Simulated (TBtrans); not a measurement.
# Alkanedithiol-3 between adatoms on two Ag(111) faces, 3 x 3 cell: one junction, two ways to compute it

The conductance of alkanedithiol-3 between adatoms on two Ag(111) faces, 3 x 3 cell, counted for one cell of the surface net, at zero bias, for electrons of each energy, on one geometry (PBE, SIESTA), by DZP basis; SZP basis. SZ, SZP and DZP are atomic-orbital bases of growing size. The atoms stand where they were built, without relaxation. Both spins are treated alike.

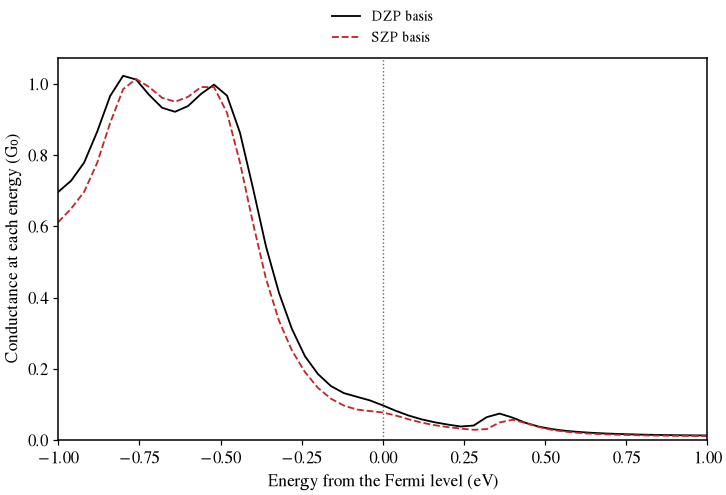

| run | conductance at the Fermi level (G₀ = 2e²/h) |
| --- | --- |
| DZP basis | 0.0972 |
| SZP basis | 0.0772 |

At the Fermi level the largest conductance, 0.0972 G₀ (DZP basis), is 1.3 times the smallest, 0.0772 G₀ (SZP basis). Over the whole window the curves differ from the first one by 0.04 (root mean square). The largest difference from the first one anywhere in the window is 0.098 G₀.

Measured cost of this study's runs, whether or not they are used above (TBtrans, transmission, PBE, Ag74H6C3S2, 85 atoms, k-mesh 4×4×2, transverse mesh 4×4), all on 8 MPI ranks of Arm Neoverse V2, shared host:

| basis | wall time |
| --- | --- |
| DZP | 14 min |
| SZP | 4.6 min |

Each time is that of one step. Some steps read the files of earlier runs, which need not all be listed here.
